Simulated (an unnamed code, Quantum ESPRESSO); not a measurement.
# 2H-WS2, 2 layers, AA' stacking against a metal electrode: the electrode's level over the Fermi level at a withheld member of a series

**Set-up.** Quantum ESPRESSO 7.5, PBE, GBRV ultrasoft. The slab is relaxed neutral under PBE-D3(BJ), then held. ESM with bc3: vacuum below and a metal electrode about 6 Å above the top atoms. Fermi-Dirac smearing of 0.004 Ry and a dense mesh. Charges are set per cell from the starting area. The series steps the charge of the slab (positive: electrons removed).

```
charge of the slab  electrode's level over the Fermi level (eV)
     1 ×10¹³ e/cm²                                        6.306
     2 ×10¹³ e/cm²                                        7.389
     3 ×10¹³ e/cm²                                        8.451
     6 ×10¹³ e/cm²                                       11.599
     7 ×10¹³ e/cm²                                       12.640
     8 ×10¹³ e/cm²                                       13.681
```

**Question.** What is the electrode's level over the Fermi level at 4.5 ×10¹³ e/cm²?

By hand: The rows at 3 ×10¹³ e/cm² and 6 ×10¹³ e/cm² give a slope of (11.599 − (8.451))/(6 − (3)) = 1.049, so a straight line gives 10.025 eV. A parabola through these and the row at 2 ×10¹³ e/cm² gives 10.032 eV.

**The withheld run.** 10.030 eV. The line misses by −0.005 and the parabola by +0.002 eV. Both misses are under 5 % of the step from the nearer row.

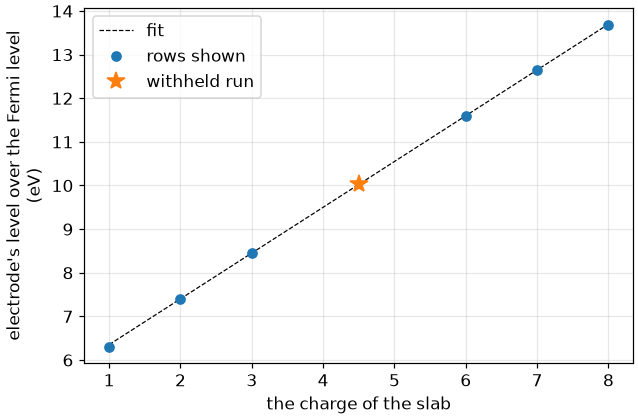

The rows shown, the fit and the withheld run.

Caveats: Vacuum fills the gap; ions don't answer the charge; added electrons can spill towards the electrode at the most negative charges. Charges count on the starting cell, which the relaxation changed by some per cent. Members without a usable value, or on the other side of zero field or charge, are not listed.

Measured cost of this study's runs, whether or not they are used above (Quantum ESPRESSO's pw.x, SCF, PBE, WS2, 6 atoms, k-mesh 24×24×1, cutoff 40 Ry): 10 runs, 3.7 to 6.2 min each, on 4 MPI ranks of Intel Xeon at 2.70GHz, shared host.

[Logs are printed without paths, hosts, clocks, repeated set-up lines and the standing remarks that a program may print on its own settings, such as how far it seeks lower states.]
